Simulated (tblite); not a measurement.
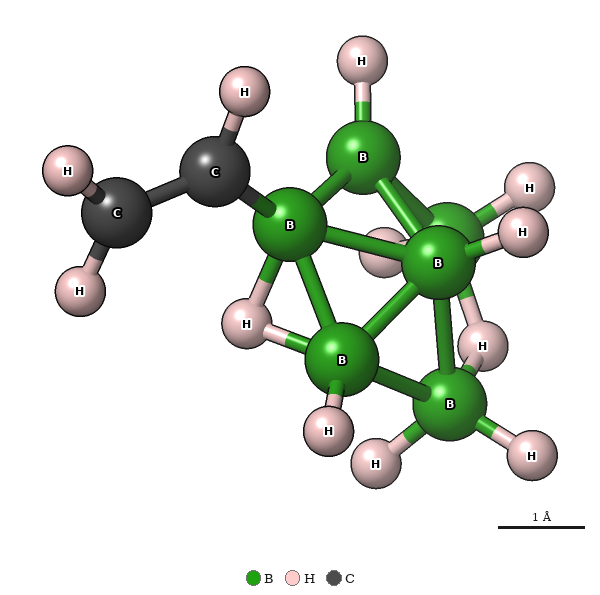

The structure as given in the input (ball-and-stick view, seen at a tilt). Bond lengths as drawn: B–B 1.65 to 1.88 Å, B–C 1.56 Å, B–H 1.17 to 1.34 Å, C–C 1.33 Å and C–H 1.08 to 1.09 Å.

## Relaxed scan of C2H12B6

The run: relaxed scan of C2H12B6 (nido-B6H10 (vinyl for H, site c on B)). Method and program: GFN2-xTB relaxed scan under a harmonic restraint, gas phase (tblite 0.8.0).

Input
```
{"job": {"xc": "GFN2-xTB", "basis": "xTB", "coordinate": [["d", [16, 0], 1], ["d", [7, 0], -1]], "kind": "drive"}, "charge": 0, "multiplicity": 1}
B     -0.970816    -0.907383     0.717695
B     -1.543070     0.526999     1.610430
B      0.777676     0.846411    -0.369198
B      0.014992     1.973267     0.932039
B      0.328343     0.155517     1.081619
B      0.112218    -0.705820    -0.514933
H     -1.554029    -1.861927     1.056813
H     -1.693956     0.225968     2.726000
H      1.699374     1.350489    -0.881022
H      0.714439     2.621303     1.629544
H      0.976507    -0.141967     2.015250
C      0.796573    -1.802423    -1.396019
C      1.067880    -1.721132    -2.694908
H      1.047776    -2.738828    -0.904518
H      0.844543    -0.831766    -3.265727
H      1.518911    -2.527038    -3.253183
H     -2.577900     0.818804     1.049311
H     -1.017439     1.734071     1.663137
H     -0.432566     2.588615     0.015783
H     -0.140473     0.413598    -1.207687
```

The first line tells a small driver script what to run in tblite; the rest is the geometry in Å.

Hardware: 1 CPU thread, shared host.

Run as:
```bash
OMP_NUM_THREADS=1 python <driver script> task.json out
```

What the program printed
```
point  coordinate     E/eV
  0      0.093     -480.54460
  1      0.250     -480.43961
  2      0.405     -480.31703
  3      0.567     -480.18129
  4      0.762     -480.09162
  5      0.933     -480.17011
  6      1.095     -480.19216
  7      1.243     -480.19500
```

Results in brief

| quantity | value |
| --- | --- |
| outcome | converged |
| wall time | 2.5 s |
| peak memory | 0.18 GiB |

Hardware used: one thread of Arm Neoverse V1. The machine was shared with other jobs.
